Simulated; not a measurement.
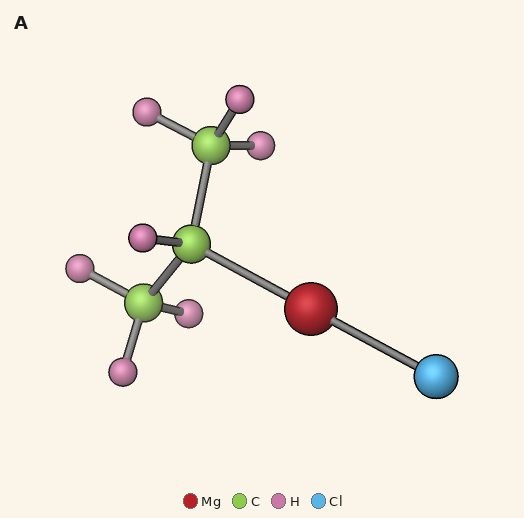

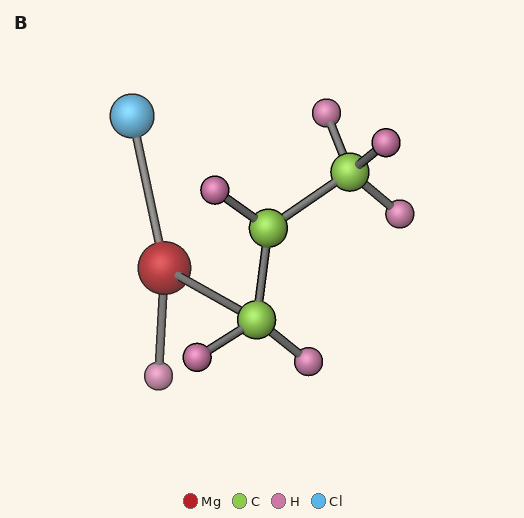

2 stationary structures of one formula. Geometries: PBE0-D4/def2-TZVP. Electronic energies: CCSD(T)/CBS (MP2 limit from def2-TZVPP and def2-QZVPP plus CCSD(T) − MP2), without zero-point energy. Each is one conformer, not always the lowest.

Which is lowest in energy, and by how much?

A is lowest (a minimum); B lies 0.500 eV above it (a minimum).
